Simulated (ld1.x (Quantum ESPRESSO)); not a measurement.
## Run report: Te, pseudopotential generation

Tellurium (Te, Z = 52), core [Ar] 3d10, reference valence 4s2 4p6 4d10 5s2 5p3.5 (an ion of charge +0.5), valence charge 24. Level asked for: RRKJ potential, PBE, scalar-relativistic, made with ld1.x (Quantum ESPRESSO) 7.5.

**Input**
```
 &input
   title='Te', zed=52., rel=1, dft='PBE', iswitch=3,
   config='[Kr] 4d10 5s2 5p3.5',
   nld=3, rlderiv=1.25, eminld=-14.0, emaxld=5.0, deld=0.04
 /
 &inputp
   pseudotype=2, tm=.false., lloc=-1, rcloc=1.05,
   nlcc=.true.,
   file_pseudopw='Te.UPF', file_wfcaegen='ae.wfc', file_wfcncgen='nc.wfc', file_beta='beta', file_chi='chi'
 /
3
4S  1  0   2.00   0.00  0.80  0.80  0.0
4P  2  1   6.00   0.00  0.90  0.90  0.0
4D  3  2  10.00   0.00  1.15  1.15  0.0
 &test
   configts(1)='4s2 4p6 4d10 5s2 5p3.5'
 /
```

Launched with:
```bash
ld1.x < Te.in > Te.out
```

**Log**
```
     Program LD1 v.7.5
     --------------------------- All-electron run ----------------------------

     Te
     scalar relativistic calculation

     atomic number is 52.00
     dft =PBE   lsd =0 sic =0 latt =0  beta=0.20 tr2=1.0E-14
     Exchange-correlation= PBE
                           (   1   4   3   4   0   0   0)
     mesh =1245 r(mesh) =  99.36066 a.u. xmin = -7.00 dx = 0.01250
     1 Ry =  13.60569312 eV, c = 137.03599908

     n l     nl                  e(Ry)          e(Ha)          e(eV)
     1 0     1S 1( 2.00)     -2325.0328     -1162.5164    -31633.6830
     2 0     2S 1( 2.00)      -356.8142      -178.4071     -4854.7041
     2 1     2P 1( 6.00)      -320.3333      -160.1666     -4358.3565
     3 0     3S 1( 2.00)       -71.2638       -35.6319      -969.5927
     3 1     3P 1( 6.00)       -59.4065       -29.7033      -808.2669
     4 0     4S 1( 2.00)       -12.4013        -6.2006      -168.7278
     4 1     4P 1( 6.00)        -8.7278        -4.3639      -118.7479
     3 2     3D 1(10.00)       -41.4832       -20.7416      -564.4081
     4 2     4D 1(10.00)        -3.3796        -1.6898       -45.9822
     5 0     5S 1( 2.00)        -1.4066        -0.7033       -19.1379
     5 1     5P 1( 3.50)        -0.7121        -0.3560        -9.6880

     final scf error:  2.7E-15 reached in  25 iterations

     Etot =  -13588.683276 Ry,   -6794.341638 Ha, -184883.454599 eV

     Ekin =   14237.877067 Ry,    7118.938533 Ha,  193716.186096 eV
     Encl =  -32855.772411 Ry,  -16427.886206 Ha, -447025.556744 eV
     Eh   =    5379.998998 Ry,    2689.999499 Ha,   73198.615369 eV
     Exc  =    -350.786930 Ry,    -175.393465 Ha,   -4772.699319 eV

     normalization and overlap integrals

     s(1S/1S) =  1.000000  <r> =   0.0278  <r2> =    0.0010  r(max) =   0.0178
     s(2S/2S) =  1.000000  <r> =   0.1198  <r2> =    0.0169  r(max) =   0.1014
     s(2P/2P) =  1.000000  <r> =   0.1048  <r2> =    0.0134  r(max) =   0.0810
     s(3S/3S) =  1.000000  <r> =   0.3221  <r2> =    0.1186  r(max) =   0.2934
     s(3P/3P) =  1.000000  <r> =   0.3202  <r2> =    0.1189  r(max) =   0.2861
     s(4S/4S) =  1.000000  <r> =   0.7646  <r2> =    0.6607  r(max) =   0.7038
     s(4P/4P) =  1.000000  <r> =   0.8210  <r2> =    0.7687  r(max) =   0.7399
     s(3D/3D) =  1.000000  <r> =   0.2968  <r2> =    0.1043  r(max) =   0.2372
     s(4D/4D) =  1.000000  <r> =   0.9713  <r2> =    1.1091  r(max) =   0.8076
     s(5S/5S) =  1.000000  <r> =   2.0594  <r2> =    4.8042  r(max) =   1.7972
     s(5P/5P) =  1.000000  <r> =   2.5684  <r2> =    7.5796  r(max) =   2.1410

     ------------------------ End of All-electron run ------------------------

     --------------------- Generating NC pseudopotential ---------------------

      Generating local potential from pseudized AE potential:
      Matching radius rcloc =   1.0500

      Local pseudo, rcloc= 1.050 Estimated cut-off energy=    22.48 Ry

      Computing core charge for nlcc:

       r > 0.50 : true rho core
       r < 0.50 : rho core = a sin(br)/r    a=  70.90  b=   5.41

      Integrated core pseudo-charge :  13.74
     Message from routine compute phi:
     negative determinant

      ld=  -1.001963 f2ae  8.997226 faenor  0.576653
           0        1246        1245   99.360662061076837

 %%%%%%%%%%%%%%%%%%%%%%%%%%%%%%%%%%%%%%%%%%%%%%%%%%%%%%%%%%%%%%%%%%%%%%%%%%%%%%
     Error in routine compute_chi (1):
     n is too large
 %%%%%%%%%%%%%%%%%%%%%%%%%%%%%%%%%%%%%%%%%%%%%%%%%%%%%%%%%%%%%%%%%%%%%%%%%%%%%%

     stopping ...
```

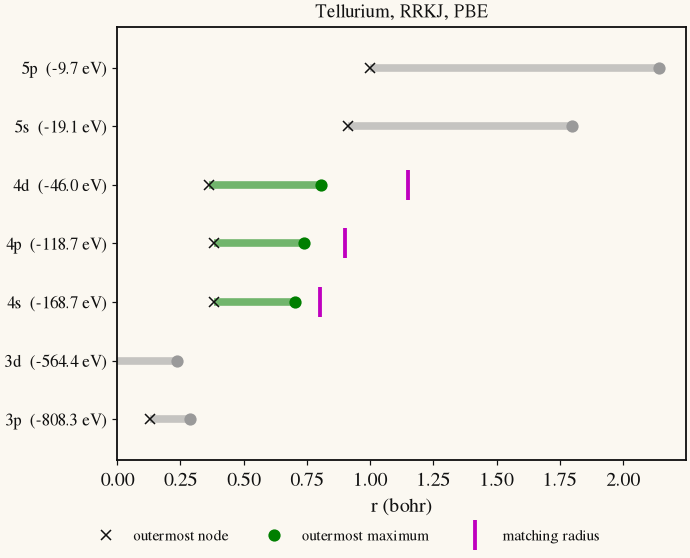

Fig. 1: Outer shells of the all-electron reference atom: each bar runs from the outermost node (or the nucleus) to the outermost maximum of u(r); the tick is the radius chosen for the pseudo-wave. Shells without a tick have no pseudo-wave of their own. Levels, nodes and maxima are from ld1.x, scalar-relativistic.

- Radii against the shells: 4s: 0.80 bohr, outside the maximum; 4p: 0.90 bohr, outside the maximum; 4d: 1.15 bohr, outside the maximum.

**Outcome**

```tsv
quantity	value
outcome	ended with an error
hardware	1 CPU thread, shared host
```

**What went wrong**

The generator stopped with the message “compute_chi: n is too large”. In words: the routine that builds χ = (ε − T − V_loc)φ ran off the radial mesh.

The run behind this lasted 0.12 s of wall time on one thread (processor not recorded).
